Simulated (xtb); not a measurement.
**Energy and gradient calculation, with input and output: CH3FOZn**

System: CH3FOZn, SMILES O[CH2][Zn][F].
Method: GFN2-xTB (xtb 6.7.1).

The geometry was optimised with GFN2-xTB.

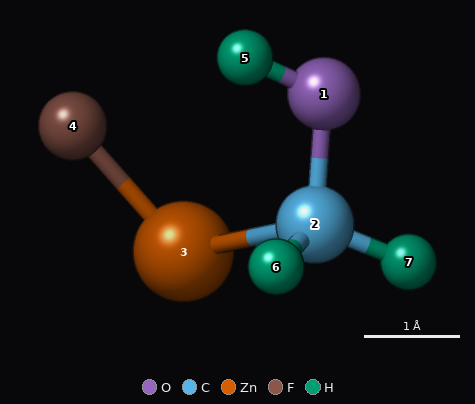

The structure (ball-and-stick view, seen at a tilt; atoms are numbered from 1 in the order of the input). Sticks mark near contacts.

### Input (mol.coord)
```
$coord
     -0.308630070674      1.397603647251     -1.739322822367  o
      1.180587499099      0.754416463473      0.298520035907  c
      0.325165174264     -2.993798612938      0.820594672357  zn
     -2.914581293794     -3.339070473169      0.073926085995  f
     -2.078396380908      1.315759608793     -1.287281436095  h
      0.660119129854      1.745634507623      2.033345310097  h
      3.135717044898      1.119435961706     -0.199744051373  h
$end
```

Machine: 1 thread of Intel Xeon @ 2.70GHz, 189 GiB of memory available, shared host.

Run as:
```bash
xtb mol.coord --gfn 2 --grad --acc 0.0001 | tee out.txt
```

### The program's output
```
* xtb version 6.7.1
   ID    Z sym.   atoms
    1    8 o      1
    2    6 c      2
    3   30 zn     3
    4    9 f      4
    5    1 h      5-7

           -------------------------------------------------
          |                Calculation Setup                |
           -------------------------------------------------

          program call               : xtb mol.coord --gfn 2 --grad --acc 0.0001
          coordinate file            : mol.coord
          omp threads                :                     1

           -------------------------------------------------
          |                 G F N 2 - x T B                 |
           -------------------------------------------------

      * Hamiltonian:
        H0-scaling (s, p, d)           1.850000    2.230000    2.230000
        zeta-weighting                 0.500000
      * Dispersion:
        s8                             2.700000
        a1                             0.520000
        a2                             5.000000
        s9                             5.000000
      * Repulsion:
        kExp                           1.500000    1.000000
        rExp                           1.000000
      * Coulomb:
        alpha                          2.000000
        third order                    shell-resolved
        anisotropic                    true
        a3                             3.000000
        a5                             4.000000
        cn-shift                       1.200000
        cn-exp                         4.000000
        max-rad                        5.000000

          ...................................................
          :                      SETUP                      :
          :.................................................:
          :  # basis functions                  19          :
          :  # atomic orbitals                  19          :
          :  # shells                           11          :
          :  # electrons                        22          :
          :  max. iterations                   250          :
          :  Hamiltonian                  GFN2-xTB          :
          :  restarted?                      false          :
          :  GBSA solvation                  false          :
          :  PC potential                    false          :
          :  electronic temp.          300.0000000     K    :
          :  accuracy                    0.0001000          :
          :  -> integral cutoff          0.6500000E+02      :
          :  -> integral neglect         0.1000000E-11      :
          :  -> SCF convergence          0.1000000E-09 Eh   :
          :  -> wf. convergence          0.1000000E-07 e    :
          :  Broyden damping             0.4000000          :
          :  net charge                          0          :
          :  unpaired electrons                  0          :
          ...................................................

 iter      E             dE          RMSdq      gap      omega  full diag
   1    -12.8217445 -0.128217E+02  0.106E+01    3.55       0.0  T
   2    -12.6206559  0.201089E+00  0.923E+00    4.52       1.0  T
   3    -13.0387179 -0.418062E+00  0.512E+00    2.71       1.0  T
   4    -13.0366732  0.204469E-02  0.253E+00    3.04       1.0  T
   5    -13.0811063 -0.444331E-01  0.486E-01    2.89       1.0  T
   6    -13.0817446 -0.638256E-03  0.327E-01    2.84       1.0  T
   7    -13.0818145 -0.699868E-04  0.112E-01    2.87       1.0  T
   8    -13.0818667 -0.521601E-04  0.319E-02    2.86       1.2  T
   9    -13.0818699 -0.321089E-05  0.110E-02    2.86       3.4  T
  10    -13.0818708 -0.894469E-06  0.508E-03    2.86       7.4  T
  11    -13.0818709 -0.128700E-06  0.749E-04    2.86      50.4  T
  12    -13.0818709 -0.325866E-08  0.419E-04    2.86      90.2  T
  13    -13.0818709 -0.119306E-08  0.591E-05    2.86     639.9  T
  14    -13.0818709 -0.141558E-10  0.216E-05    2.86    1748.5  T
  15    -13.0818709 -0.799361E-12  0.327E-06    2.86   11569.5  T
  16    -13.0818709 -0.213163E-13  0.320E-07    2.86  100000.0  T
  17    -13.0818709 -0.159872E-13  0.302E-07    2.86  100000.0  T
  18    -13.0818709  0.355271E-14  0.488E-08    2.86  100000.0  T
  19    -13.0818709 -0.106581E-13  0.129E-08    2.86  100000.0  T

   *** convergence criteria satisfied after 19 iterations ***

         #    Occupation            Energy/Eh            Energy/eV
      -------------------------------------------------------------
         1        2.0000           -0.7377347             -20.0748
       ...           ...                  ...                  ...
         5        2.0000           -0.5588593             -15.2073
         6        2.0000           -0.5467138             -14.8768
         7        2.0000           -0.4885792             -13.2949
         8        2.0000           -0.4663838             -12.6909
         9        2.0000           -0.4342180             -11.8157
        10        2.0000           -0.4333001             -11.7907
        11        2.0000           -0.4005053             -10.8983 (HOMO)
        12                         -0.2953597              -8.0371 (LUMO)
        13                         -0.0842186              -2.2917
        14                          0.0292575               0.7961
        15                          0.0952975               2.5932
        16                          0.1460336               3.9738
       ...                                ...                  ...
        19                          0.3448021               9.3825
      -------------------------------------------------------------
                  HL-Gap            0.1051456 Eh            2.8612 eV
             Fermi-level           -0.3479325 Eh           -9.4677 eV

 SCC (total)                   0 d,  0 h,  0 min,  0.004 sec
 SCC setup                      ...        0 min,  0.000 sec (  2.053%)
 Dispersion                     ...        0 min,  0.000 sec (  0.882%)
 classical contributions        ...        0 min,  0.000 sec (  0.354%)
 integral evaluation            ...        0 min,  0.000 sec ( 11.075%)
 iterations                     ...        0 min,  0.002 sec ( 63.574%)
 molecular gradient             ...        0 min,  0.001 sec ( 20.032%)
 printout                       ...        0 min,  0.000 sec (  1.788%)

         :::::::::::::::::::::::::::::::::::::::::::::::::::::
         ::                     SUMMARY                     ::
         :::::::::::::::::::::::::::::::::::::::::::::::::::::
         :: total energy             -13.018879505251 Eh    ::
         :: gradient norm              0.000042169257 Eh/a0 ::
         :: HOMO-LUMO gap              2.861157676161 eV    ::
         ::.................................................::
         :: SCC energy               -13.081870513620 Eh    ::
         :: -> isotropic ES            0.089912465604 Eh    ::
         :: -> anisotropic ES          0.001486131145 Eh    ::
         :: -> anisotropic XC         -0.000588248392 Eh    ::
         :: -> dispersion             -0.002635207458 Eh    ::
         :: repulsion energy           0.062991008370 Eh    ::
         :: add. restraining           0.000000000000 Eh    ::
         :: total charge              -0.000000000000 e     ::
         :::::::::::::::::::::::::::::::::::::::::::::::::::::

           -------------------------------------------------
          |                Property Printout                |
           -------------------------------------------------

    * Orbital Energies and Occupations

         #    Occupation            Energy/Eh            Energy/eV
      -------------------------------------------------------------
         1        2.0000           -0.7377347             -20.0748
         2        2.0000           -0.7288879             -19.8341
         3        2.0000           -0.6519953             -17.7417
         4        2.0000           -0.6001975             -16.3322
         5        2.0000           -0.5588593             -15.2073
         6        2.0000           -0.5467138             -14.8768
         7        2.0000           -0.4885792             -13.2949
         8        2.0000           -0.4663838             -12.6909
         9        2.0000           -0.4342180             -11.8157
        10        2.0000           -0.4333001             -11.7907
        11        2.0000           -0.4005053             -10.8983 (HOMO)
        12                         -0.2953597              -8.0371 (LUMO)
        13                         -0.0842186              -2.2917
        14                          0.0292575               0.7961
        15                          0.0952975               2.5932
        16                          0.1460336               3.9738
        17                          0.2152727               5.8579
        18                          0.3149190               8.5694
        19                          0.3448021               9.3825
      -------------------------------------------------------------
                  HL-Gap            0.1051456 Eh            2.8612 eV
             Fermi-level           -0.3479325 Eh           -9.4677 eV

     #   Z          covCN         q      C6AA      α(0)
     1   8 o        1.677    -0.359    20.068     6.048
     2   6 c        3.520     0.031    21.356     6.813
     3  30 zn       1.511     0.280   121.824    21.561
     4   9 f        0.672    -0.436    14.002     4.417
     5   1 h        0.805     0.335     0.624     1.241
     6   1 h        0.924     0.062     2.173     2.305
     7   1 h        0.925     0.086     1.918     2.166

 Mol. C6AA /au·bohr⁶  :        736.187951
 Mol. C8AA /au·bohr⁸  :      28325.761906
 Mol. α(0) /au        :         44.549895

Wiberg/Mayer (AO) data.
largest (>0.10) Wiberg bond orders for each atom

 ---------------------------------------------------------------------------
     #   Z sym  total        # sym  WBO       # sym  WBO       # sym  WBO
 ---------------------------------------------------------------------------
     1   8 o    2.155 --     2 c    1.076     5 h    0.869     3 zn   0.171
     2   6 c    3.944 --     1 o    1.076     7 h    0.964     6 h    0.950
                             3 zn   0.784     4 f    0.170
     3  30 zn   1.783 --     2 c    0.784     4 f    0.780     1 o    0.171
     4   9 f    0.979 --     3 zn   0.780     2 c    0.170
     5   1 h    0.888 --     1 o    0.869
     6   1 h    0.996 --     2 c    0.950
     7   1 h    0.993 --     2 c    0.964
 ---------------------------------------------------------------------------

Topologies differ in total number of bonds
Writing topology from bond orders to xtbtopo.mol

molecular dipole:
                 x           y           z       tot (Debye)
 q only:        1.123       0.784       0.510
   full:        1.055       0.560       0.660       3.468
molecular quadrupole (traceless):
                xx          xy          yy          xz          yz          zz
 q only:       -0.224      -7.312      -1.442       1.370      -0.100       1.666
  q+dip:       -0.599      -7.799       0.151       0.608       0.611       0.448
   full:       -2.022      -8.380       0.480       0.257       0.555       1.543

           -------------------------------------------------
          | TOTAL ENERGY              -13.018879505251 Eh   |
          | GRADIENT NORM               0.000042169257 Eh/α |
          | HOMO-LUMO GAP               2.861157676161 eV   |
           -------------------------------------------------

------------------------------------------------------------------------
------------------------------------------------------------------------
 total:
 *  cpu-time:     0 d,  0 h,  0 min,  0.017 sec
 * ratio c/w:     0.993 speedup
 SCF:
 *  cpu-time:     0 d,  0 h,  0 min,  0.004 sec
 * ratio c/w:     0.999 speedup
```

### Standard error
```
normal termination of xtb
```

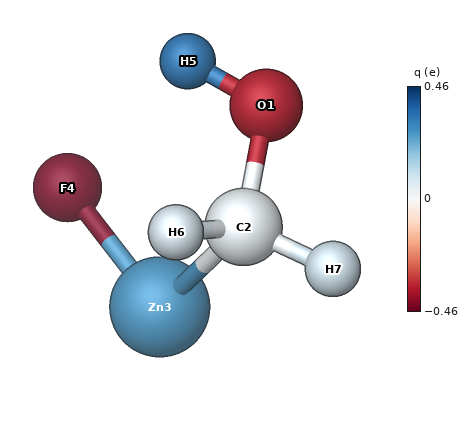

Mulliken charges, as the colour of each atom (ball-and-stick view, seen at a tilt; atoms are numbered from 1 in the order of the input). By element: O −0.36, C +0.03, Zn +0.28, F −0.44 and H +0.06 to +0.34 e.

### Key numbers

```tsv
quantity	value
outcome	converged
electrons treated	22
total energy	−13.018880 hartree
dispersion energy	−0.002635 hartree
basis functions	19
largest force	0.002 eV/Å
HOMO	−10.90 eV
LUMO	−8.04 eV
dipole moment	3.47 D
peak memory	0.072 GiB
```
